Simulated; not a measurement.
# Structure: 1T-PtTe₂ 5 layers

1T-PtTe₂ 5 layers; a = 4.037 Å in the plane. This is the relaxed structure, by PBE with D3(BJ) dispersion.

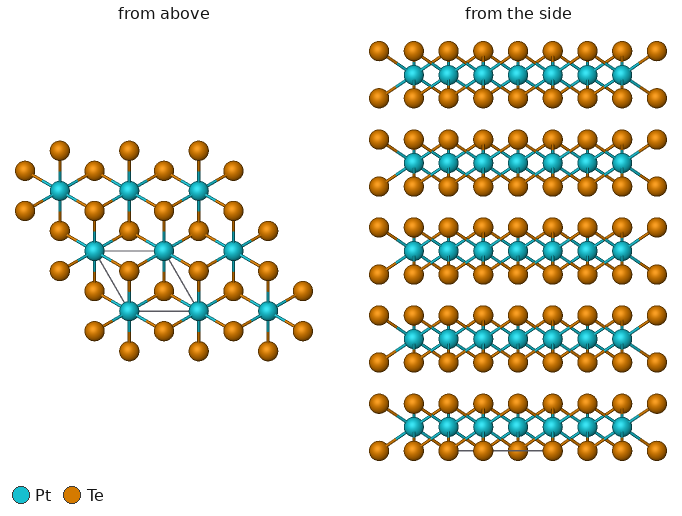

Five layers lie on one another. The gap between them, from the highest nuclei of one to the lowest of the next, measures 2.37 or 2.40 Å, and no bonds cross it. The closest atoms on its two sides are 3.35 Å apart. Around each Pt lie six Te, at the corners of a distorted octahedron, 2.69–2.71 Å away. Seen from above, the upper and lower neighbours of Pt show at different places, turned by about 60°, which tells the octahedron from a prism.

Cost of the run (cell relaxation, PBE-D3(BJ), Te2Pt, 15 atoms, k-mesh 12×12×1, cutoff 420 eV): 15 min of wall time on 4 threads of Arm Neoverse V2, shared host.
